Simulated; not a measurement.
## Single-point calculation of RaF$_{4}$ (part 1 of 3)

RaF$_{4}$ (slab, 5 atoms in the cell), computed with DFT r2SCAN, scalar-relativistic, plane waves, PAW, no spin polarisation.

It belongs to a series of runs on one base structure; here: (0 0 1) slab cut from the bulk. Figures and captions count atoms from 1; the log counts them from 0 in places.

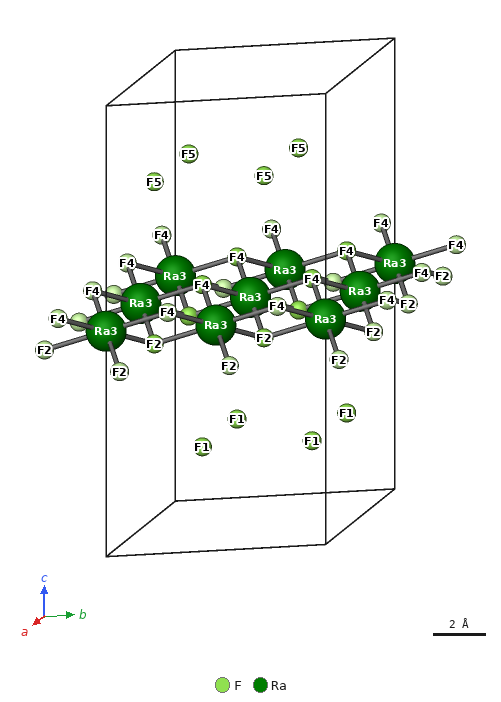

Figure 1. The input geometry (ball-and-stick view of the 2 × 2 repeat of the cell, with the vacuum cut short, seen slightly off an axis; neighbours outside the cell are drawn fainter; atoms are numbered from 1 in the order of the input).

The input
```yaml
crystal:
  lattice:
    - [4.3448920681, 0.0, 0.0]
    - [-2.1724460341, 3.7627869077, 0.0]
    - [0.0, 0.0, 26.0882816579]
  atoms:
    - { symbol: F, position: [0.3333333333, 0.6666666667, 0.2874853966] }
    - { symbol: F, position: [0.6666666667, 0.3333333333, 0.4631372912] }
    - { symbol: Ra, position: [0.0, 0.0, 0.5] }
    - { symbol: F, position: [0.3333333333, 0.6666666667, 0.5368627088] }
    - { symbol: F, position: [0.6666666667, 0.3333333333, 0.7125146034] }
basis:
  ecutwfc: 600
  ecutrho_ratio: 5
kpoints:
  mp_grid: { grid: [6, 6, 1] }
hamiltonian:
  xc: r2scan
scf:
  occupations: { method: gaussian, width: 0.05 }
output:
  forces: true
  eigenvalues: true
  write_density: true
  write_potential: true
  elf: true
  volumetric_format: npy
efield:
  axis: 3
  dipole_correction: true
  ramp_width: 0.04
```

Machine: 2 threads of Arm Neoverse V2, 24 GiB of memory available, shared host.

Launch command:
```bash
dft run input.yaml --threads 2 --pin off --max-ram 5632MiB --backend cpu --events-out ev --progress --plain --runs-dir out
```

Output
```
Engine: dft, aarch64-unknown-linux-gnu
Pseudopotentials: kind: paw
Pseudopotential: F, paw, valence charge 7, recommended cutoff 500 eV (meta_gga), F.paw
Pseudopotential: Ra, paw, valence charge 20, recommended cutoff 540 eV (normal), Ra.paw
Functional definition: r2SCAN
  parameter k0 = 0.174
  parameter k1 = 0.065
  parameter a1 = 4.9479
  exchange = r2scan_x(k0 = k0, k1 = k1, a1 = a1)
  correlation = r2scan_c
Crystal: 5 atoms, lattice volume = 426.515 Å³
Basis set: ecut = 600 eV, 14151 PW (Γ), exchange–correlation on 160×160×960 points (64 copies of the dense FFT grid, shifted against one another)
Bands: 29, of which v1, the nominal top of the filled ones, is band 24 counted from 1 (23 counted from 0)
Symmetry: 6 space group operations
k-points: 7 of 36 (time reversal used)
Non-local potential: F, projectors of the file, l = 0: 2, l = 1: 2, l = 2: 1
Non-local potential: Ra, projectors of the file, l = 0: 3, l = 1: 3, l = 2: 3, l = 3: 3
PAW form: soft (Blöchl's): semilocal exchange-correlation on the pseudo side does not see the compensation charge
PAW frozen core: F, regenerated for the run's functional (the file was generated under x = pbe(κ = 0.804, μ = 0.2195149727645171), c = pbe(β = 0.06672455060314922))
PAW frozen core: Ra, regenerated for the run's functional (the file was generated under x = pbe(κ = 0.804, μ = 0.2195149727645171), c = pbe(β = 0.06672455060314922))
PAW one-centre angular grid: F, 302 points (default); XC on 160 Gauss nodes
PAW one-centre angular grid: Ra, 590 points (default); XC on its mesh's 661 points in the sphere
Initial wavefunctions: pseudopotential atomic-orbital guess
Functional: x = r2scan, c = r2scan; τ floored in thin density (d = 2e-4 eV/Å³)
```

Timing: the r2SCAN single point behind this (5 atoms in its input) took 72 s (wall time) on 2 threads of Arm Neoverse V2. The machine was shared, so the time is rough. The program was a development build.
